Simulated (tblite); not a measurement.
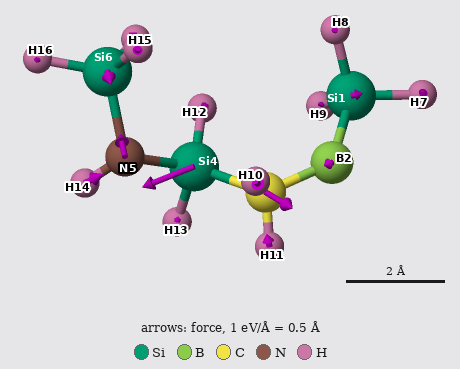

Starting geometry of CH₁₁BNSi₃ (multiplicity 2) with the computed forces as purple arrows. Style: ball-and-stick. Shown at a tilt.

Level of theory: GFN2-xTB geometry optimisation, gas phase (tblite). 

> Is this structure relaxed? If not, where do the atoms go?

It isn't relaxed: the largest force vector, on a Si atom, is 2.37 eV/Å. The final displacements have little in common with the starting forces (cosine between the two patterns 0.13). The largest move after the best rigid fit is that of an H atom, 1.95 Å. By element the largest moves are H 1.95 Å, B 1.28 Å, Si 0.77 Å, N 0.73 Å, C 0.18 Å. Some distances before and after: C–Si 1.840 → 1.922 Å, N–Si 1.785 → 1.722 Å, N–Si 1.787 → 1.747 Å, B–C 1.544 → 1.514 Å. Among the angles between lasting bonds that change: Si–N–Si 108.7° → 131.9°, B–C–Si 116.7° → 105.1°, Si–B–C 129.8° → 141.3°. Among other motions, groups turn about B–C by about 90°, C–Si by about 85°, B–Si by about 60°. The energy falls by 20.7 kcal/mol in 237 geometry steps. The run took 1.5 s on 1 thread of Arm Neoverse V2 (shared host).
